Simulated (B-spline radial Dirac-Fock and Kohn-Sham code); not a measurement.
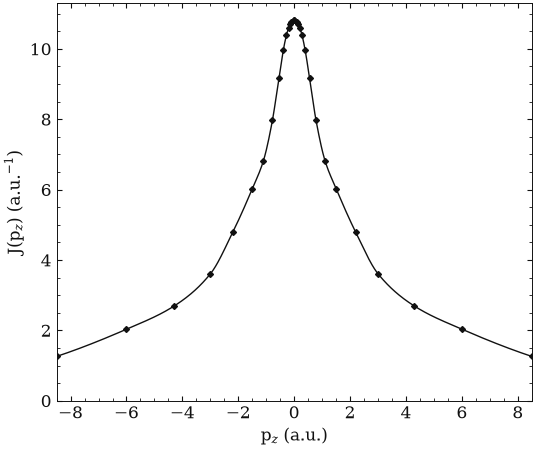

The total Compton profile J(pz). The figure is for the ion At⁺ in the configuration [Xe] 4f14 5d10 6s2 6p4. Method: the impulse approximation on the Dirac–Fock momentum density (average of configuration) (computed with a B-spline radial atomic code).

Question: What is the area under the whole profile, from −∞ to ∞?

Answer: 84, the number of electrons.

Question: What is the half width at half maximum?

Answer: About 1.9 a.u.
